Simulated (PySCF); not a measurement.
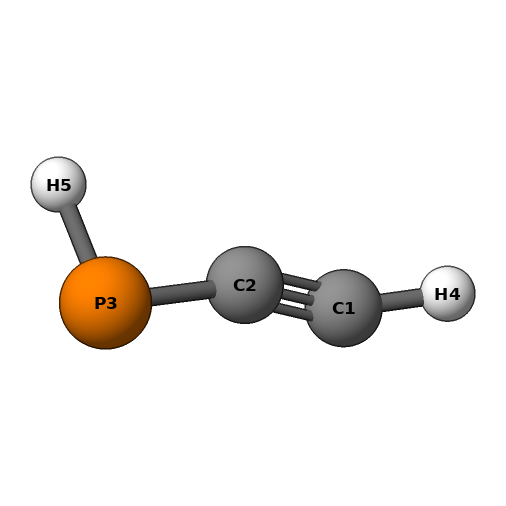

The questions are on isotropic NMR shieldings of the C atoms. State: charge −1, singlet. Geometry: a distorted geometry made from a computed GFN2-xTB structure, not a minimum. Method: GIAO PBE0/pcSseg-1 NMR shielding, non-relativistic, gas phase (PySCF 2.14.0).

Give the isotropic NMR shieldings of the C atoms atom by atom.

```
atom  σ (ppm)
  C1     93.6
  C2     46.6
```

Timing: the PBE0/pcSseg-1 NMR shielding run behind this (5 atoms in its input) took 2.7 s of wall time on one thread (processor not recorded).
